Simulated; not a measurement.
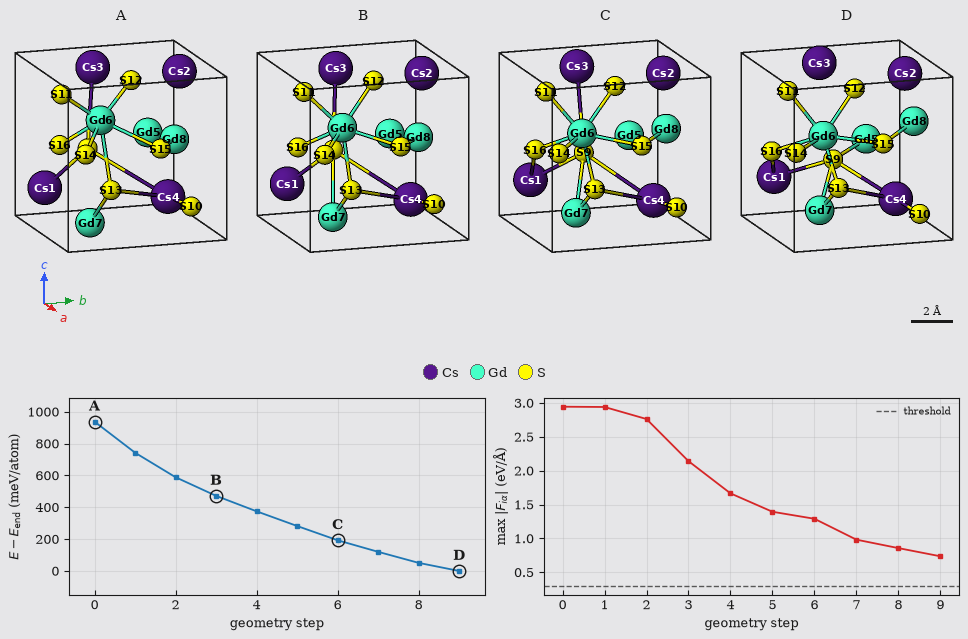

Frames of a relaxation of an amorphous cell of composition CsGdS$_{2}$ (coarse preliminary run), marked on the history of the run. The picture is a ball-and-stick view of the cell of the calculation, seen slightly off an axis.

Computed with DFT PBEsol, scalar-relativistic, plane waves, PAW. Set-up: plane-wave cutoff 420 eV; k-point mesh 1 × 1 × 1; occupations gaussian; smearing width 0.1 eV; collinear spin; atoms relaxed in a fixed cell; force threshold 0.3 eV/Å; at most 10 steps.

Describe the path.

The relaxation stopped without meeting its thresholds, so the last structure isn't shown to be converged. It used up its limit of 10 steps. After 9 geometry steps the energy has fallen by 938 meV per atom. The largest force component goes from 2.9 to 0.74 eV/Å. Gd8 moves most: 1.24 Å along [1 1 2]. By element the largest moves are Gd 1.24 Å, S 1.13 Å, Cs 0.59 Å. The cell stays as it was. Near-neighbour distances that change, for instance: Gd8–S14 3.896 → 2.575 Å, Cs1–S12 4.413 → 5.582 Å, Gd6–Gd7 3.179 → 4.335 Å, Cs1–S16 5.147 → 4.127 Å. New bonds form, among them: Cs1–S16 (5.15 → 4.13 Å), Gd5–S9 (3.98 → 3.03 Å), Gd7–S9 (3.69 → 3.00 Å), Gd8–S11 (3.66 → 2.71 Å). Bond angles that change, for instance: Gd6–S16–Gd8 130.0° → 82.5°, Cs3–S12–Gd7 140.9° → 96.2°, S12–Gd7–S13 62.5° → 103.1°. Cost: 33 s on 8 threads of Arm Neoverse V1, on a shared host, peak memory 0.87 GiB. From step 0 to 3: Gd7 moves most (0.59 Å), energy −466 meV per atom. From step 3 to 6: Gd8 moves most (0.59 Å), energy −279 meV per atom. From step 6 to 9: S9 moves most (0.52 Å), energy −193 meV per atom.

```json
{"step": "0", "E − E(0), meV/atom": "0.00", "largest force component, eV/Å": "2.9453"}
{"step": "1", "E − E(0), meV/atom": "-195.10", "largest force component, eV/Å": "2.9412"}
{"step": "2", "E − E(0), meV/atom": "-349.23", "largest force component, eV/Å": "2.7634"}
{"step": "3", "E − E(0), meV/atom": "-466.11", "largest force component, eV/Å": "2.1417"}
{"step": "4", "E − E(0), meV/atom": "-563.34", "largest force component, eV/Å": "1.6661"}
{"step": "5", "E − E(0), meV/atom": "-655.59", "largest force component, eV/Å": "1.3942"}
{"step": "6", "E − E(0), meV/atom": "-745.29", "largest force component, eV/Å": "1.2908"}
{"step": "7", "E − E(0), meV/atom": "-817.87", "largest force component, eV/Å": "0.9824"}
{"step": "8", "E − E(0), meV/atom": "-887.25", "largest force component, eV/Å": "0.8578"}
{"step": "9", "E − E(0), meV/atom": "-938.06", "largest force component, eV/Å": "0.7369"}
```

Limits of the set-up: the periodic images lie only 8.2 Å apart, so the values are limited by the cell's size.
